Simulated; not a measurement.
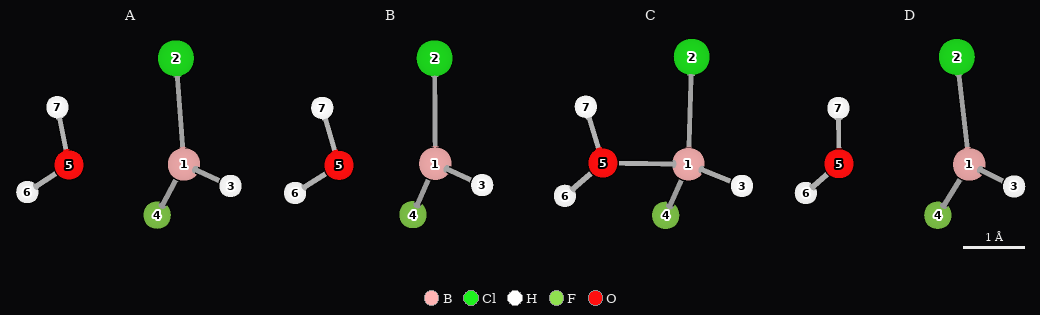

4 geometries from one relaxation of BH3OClF, in shuffled order. A ball-and-stick model, seen at a tilt.

The run was meant to prepare an end point of a later path (reaction) calculation, from a guessed geometry; whether the relaxed structure still is that end point isn't judged here.

Theory: RKS PBE-D4/def2-SVP. Settings: no spin polarisation; force threshold 0.03 eV/Å; at most 50 steps.

Put them in the order of the run, from the start to the converged end.

D, A, B, C. They are steps 0, 1, 2, 8, at +8.03 kcal/mol, +5.94 kcal/mol, +2.68 kcal/mol relative to the last. After 6 accepted moves (8 points after the start) the energy has fallen by 8.03 kcal/mol. Largest force component: 0.88 eV/Å at the start, 0.02 eV/Å at the end. The line search rejected the trial steps at points 4, 6 of the run, counted from 0. The largest move after the best rigid fit is that of O5, 0.47 Å. Largest moves by element: O 0.47 Å, B 0.40 Å, H 0.34 Å, F 0.22 Å, Cl 0.10 Å. Some distances before and after: B1–O5 2.598 → 1.721 Å, B1–F4 1.324 → 1.369 Å, B1–Cl2 1.831 → 1.855 Å, B1–H3 1.206 → 1.215 Å. New bonds form, among them: B1–O5 (2.60 → 1.72 Å). Bond angles that change, for instance: Cl2–B1–H3 120.1° → 115.5°, H3–B1–F4 122.1° → 118.0°, Cl2–B1–F4 117.0° → 113.9°. The run took 20 s on 1 thread of Arm Neoverse V2, on a shared host, peak memory 0.15 GiB.

Limits of the set-up: the start holds two separate molecules, 2.6 Å apart at their closest, whose relative position is a soft coordinate.
